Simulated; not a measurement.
Single-point calculation, with input and output: CH3ClSi

CH3ClSi, computed with SVWN5/def2-SVP, RKS.

The geometry was optimised with B3LYP/def2-SVP.

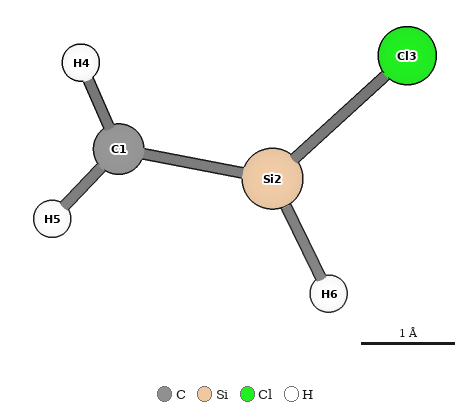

Figure 1. The structure (ball-and-stick view, seen at a tilt; atoms are numbered from 1 in the order of the input).

Input:
```yaml
crystal:
  periodic: [false, false, false]
  atoms:
    - symbol: C
      position_ang: [-0.718517, 0.909494, 0.234887]
    - symbol: Si
      position_ang: [0.163150, -0.536401, 0.384455]
    - symbol: Cl
      position_ang: [-0.367035, -2.300431, -0.540031]
    - symbol: H
      position_ang: [-1.628032, 1.000105, -0.363259]
    - symbol: H
      position_ang: [-0.377412, 1.809607, 0.755231]
    - symbol: H
      position_ang: [1.395445, -0.714974, 1.177116]
basis:
  gaussian:
    orbitals: def2-SVP
magnetization:
  spin_polarized: false
  initial_magnetization: 0
hamiltonian:
  xc: {name: SVWN5}
```

Run as:
```bash
dft run job.yaml --threads 1 --pin off --max-ram 3480MiB --events-out events.jsonl --progress --plain --runs-dir runs
```

Output:
```
Functional definition: SVWN5
  name "SVWN5"
  exchange = slater_x
  correlation = vwn5_c
723 factors; their error is unknown
mean field evaluation 1: about -21384.6744 eV, gradient 6.5e1 eV
mean field evaluation 2: about -21338.3531 eV, gradient 1.2e2 eV
mean field evaluation 4: about -21396.0198 eV, gradient 1.1e1 eV
mean field evaluation 8: about -21396.4486 eV, gradient 2.2e-1 eV
mean field evaluation 16: about -21396.3990 eV, gradient 3.6e-5 eV
mean field -21396.39904901 eV, -786.3031620508 hartree, gradient 3.6e-5 eV, S^2 0.000000; 0 other end points of the search recorded, 0 dependent functions left out
reference -21396.39907454 eV, -786.3031629890 hartree; 20, 20 occupied and 45, 45 virtual orbitals, 723 factors
Total energy: -21396.39907454 eV, -786.3031629890 hartree
```

Results in brief:

```json
{"quantity": "outcome", "value": "converged"}
{"quantity": "total energy", "value": "−786.303163 hartree"}
{"quantity": "basis functions", "value": "65"}
{"quantity": "SCF solution under orbital rotations", "value": "stable"}
{"quantity": "hardware", "value": "1 thread of Intel Xeon @ 2.90GHz (Ice Lake), 32 GiB of memory available, shared host"}
{"quantity": "wall time", "value": "0.65 s"}
{"quantity": "peak memory", "value": "0.1 GiB"}
```
